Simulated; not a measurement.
CH₄BS: several calculations on one system

Part 1: Relaxation

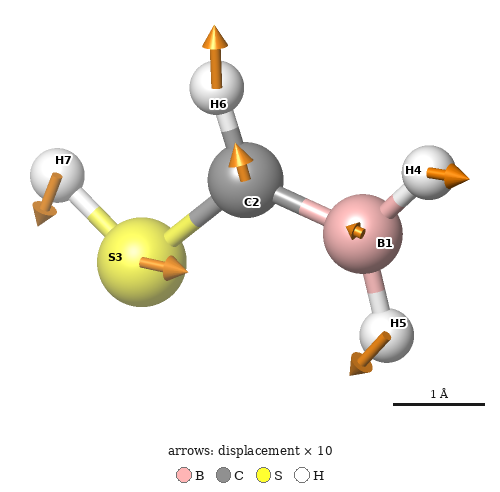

A relaxation of CH$_{4}$BS (multiplicity 2). The starting structure is drawn; orange arrows show the displacements, magnified 10 times. The two geometries are superimposed by the best rigid fit.

Style: ball-and-stick. Shown at a tilt.

The run was meant to prepare an end point of a later path (torsion) calculation, from a guessed geometry; whether the relaxed structure still is that end point isn't judged here.

The calculation used UKS LDA/def2-SVP.

Input file:
```yaml
crystal:
  periodic: [false, false, false]
  atoms:
    - { symbol: B, position_ang: [-1.00011, 0.31049, -0.66377] }
    - { symbol: C, position_ang: [0.12832, 0.11027, 0.30551] }
    - { symbol: S, position_ang: [1.38998, -1.03716, 0.03778] }
    - { symbol: H, position_ang: [-1.82298, 1.10447, -0.41353] }
    - { symbol: H, position_ang: [-1.04638, -0.31963, -1.64946] }
    - { symbol: H, position_ang: [0.24479, 0.65366, 1.23094] }
    - { symbol: H, position_ang: [2.10638, -0.82208, 1.15254] }
magnetization:
  spin_polarized: true
  initial_magnetization: 1
basis:
  gaussian: { orbitals: def2-SVP }
hamiltonian:
  xc: lda
relax:
  f_tol: 0.015
  max_steps: 40
```

Command:
```bash
dft run input.yaml --threads 1 --pin off --max-ram 2048MiB --backend cpu --events-out ev --progress --plain --runs-dir out
```

**Describe the change and its energy.**

Over 4 accepted moves (5 points after the start) the energy falls by 2.34 kcal/mol. Largest force component: 1.1 eV/Å at the start, 0.0034 eV/Å at the end. The line search rejected the trial step at point 4 of the run, counted from 0. The largest moves after the best rigid fit, 0.073 Å, are those of H5 and H6. By element the largest moves are H 0.073 Å, S 0.059 Å, C 0.044 Å, B 0.022 Å. Among the contacts that change: B1–H4 1.171 → 1.220 Å, S3–H7 1.342 → 1.372 Å, C2–H6 1.079 → 1.105 Å, C2–S3 1.726 → 1.704 Å. Bond angles that change, for instance: B1–C2–S3 122.5° → 118.4°, S3–C2–H6 112.9° → 116.5°. The run took 16 s on 1 thread of Arm Neoverse N1, on a shared host, peak memory 0.13 GiB.

Part 2: Relaxation

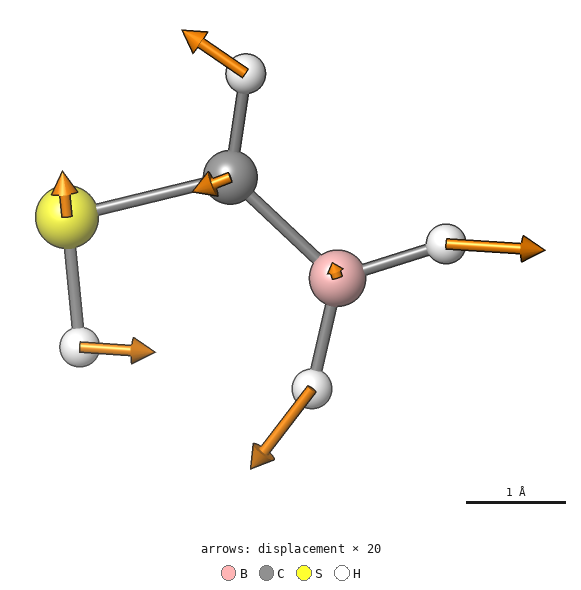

A relaxation of CH₄BS (multiplicity 2). The starting structure is drawn; orange arrows show the displacements, 20 times their true length. The two geometries are superimposed by the best rigid fit.

Style: ball-and-stick. Shown face on.

The run was meant to prepare an end point of a later path (torsion) calculation, from a guessed geometry; whether the relaxed structure still is that end point isn't judged here.

Theory: UKS LDA/def2-SVP.

The input:
```yaml
crystal:
  periodic: [false, false, false]
  atoms:
    - { symbol: B, position_ang: [-1.00011, 0.31049, -0.66377] }
    - { symbol: C, position_ang: [0.12832, 0.11027, 0.30551] }
    - { symbol: S, position_ang: [1.38998, -1.03716, 0.03778] }
    - { symbol: H, position_ang: [-1.82298, 1.10447, -0.41353] }
    - { symbol: H, position_ang: [-1.04638, -0.31963, -1.64946] }
    - { symbol: H, position_ang: [0.24479, 0.65366, 1.23094] }
    - { symbol: H, position_ang: [0.97723, -1.52839, -1.14142] }
magnetization:
  spin_polarized: true
  initial_magnetization: 1
basis:
  gaussian: { orbitals: def2-SVP }
hamiltonian:
  xc: lda
relax:
  f_tol: 0.015
  max_steps: 40
```

Run as
```bash
dft run input.yaml --threads 1 --pin off --max-ram 2048MiB --backend cpu --events-out ev --progress --plain --runs-dir out
```

**Atoms of which element are displaced furthest, and by how much?**

Hydrogen: up to 0.054 Å, against 0.024 Å for sulfur.

**What did the optimiser do to the structure, and how much energy did it gain?**

The atom that moves furthest after the best rigid fit is H5 (0.054 Å). Largest moves by element: H 0.054 Å, S 0.024 Å, C 0.022 Å, B 0.009 Å. Some distances before and after: B1–H5 1.171 → 1.227 Å, B1–H4 1.171 → 1.219 Å, S3–H7 1.342 → 1.373 Å, C2–H6 1.079 → 1.108 Å. Among the angles between lasting bonds that change: C2–S3–H7 98.9° → 96.4°, C2–B1–H4 118.7° → 120.9°. The energy falls by 0.109 eV in 4 geometry steps. The largest force component goes from 1.2 to 0.0027 eV/Å.

Part 3: Path

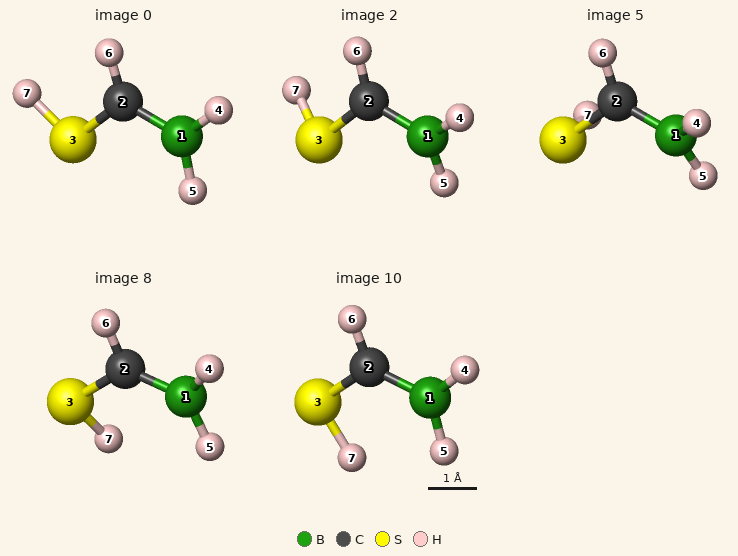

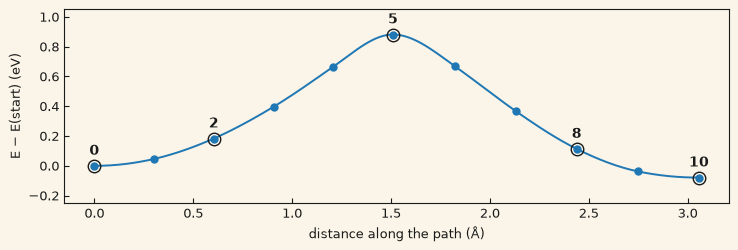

NEB run on CH₄BS (multiplicity 2). Images are numbered from 0 (start) to 10 (end). A ball-and-stick model, seen at a tilt.

Computed with UKS LDA/def2-SVP. Run with 9 movable images; climbing image; force threshold 0.05 eV/Å; iteration limit 60; starting path by image-dependent pair potential.

### Read off the barrier and say what moves.

The highest point, image 5, lies 0.88 eV above the start and 0.96 eV above the end; the end is at −0.08 eV relative to the start. The motion is a rotation about the C2–S3 bond by about 180°. No bond forms or breaks between the ends. Bond angles that change up to the highest image, for instance: C2–S3–H7 100.4° → 96.2°, B1–C2–S3 118.4° → 121.3°. The band converged in 19 iterations, with a climbing image at the top. At the top, the vibrational analysis gives one imaginary mode (1198i cm⁻¹), as a transition state must have.
